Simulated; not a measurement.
# Is the response still linear at 0.5 V/Å? 1T-HfS2 under 1T-MnSeTe, AA

The dipole of a slab grows in proportion to a weak field along its normal. Does the weak-field slope carry to a strong field?

Set-up. Plane waves with PAW datasets (the program's set soft_2), PBE-D3(BJ); atoms held at their relaxed places, 18 Å of vacuum, dipole correction, cell area 11.31 Å², spin-polarised, 18×18 k-points, smearing 0.05 eV. Without field the slab has no gap over 0.05 eV.

| run | field (V/Å) | dipole (e·Å) |
| --- | --- | --- |
| run 1 | −0.10 | −0.06527 |
| run 2 | 0.00 | 0.00393 |
| run 3 | 0.10 | 0.07314 |
| run 4 | 0.50 | ? |

Q: Estimate the withheld value from the rows shown.

A least-squares line through the 3 rows shown has slope 0.692050 and intercept 0.003933; no row lies more than 0.00001 e·Å off it. A perfect conductor with that slope would be 180.95 × 0.69205 / 11.31 = 11.07 Å thick. At 0.50 it gives 0.692050 × 0.50 + 0.003933 = 0.34996 e·Å, beyond the rows fitted. Rounding and scatter of the rows alone allow about ±0.00002 e·Å there.

The run itself gives 0.35011 e·Å: a miss of +0.00015 e·Å. That is under 1 % of the induced dipole, so the response is still linear.

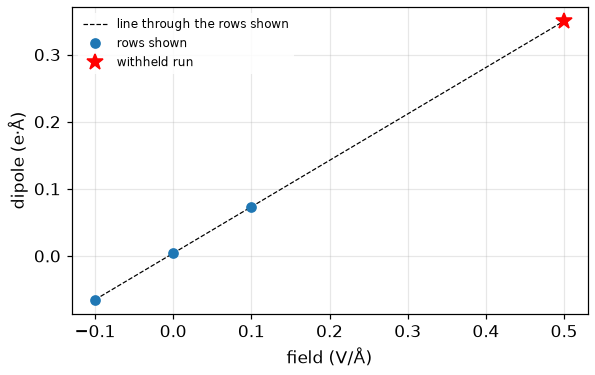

The fit and the withheld run.

**Limits.** Ions are held, so this is the electronic response. Of the series that stay linear within 1 %, this collection keeps about one in seven, and it keeps all that bend. With a small gap or none the response hangs on mesh and smearing, which were not varied here. Spin-orbit coupling is left out, which changes the bands of elements this heavy.

Measured cost of this study's runs, whether or not they are used above (PBE-D3(BJ), spin-polarised, HfMnTeSeS2, 6 atoms, cutoff 420 eV), all on 4 threads of Arm Neoverse V2, shared host:

| run | k-mesh | runs | wall time |
| --- | --- | --- | --- |
| cell relaxation | 12×12×1 | 1 | 7.7 min |
| SCF, bands and DOS | 18×18×1 | 2 | 76 to 78 s each |
| SCF and bands | 18×18×1 | 3 | 63 to 66 s each |
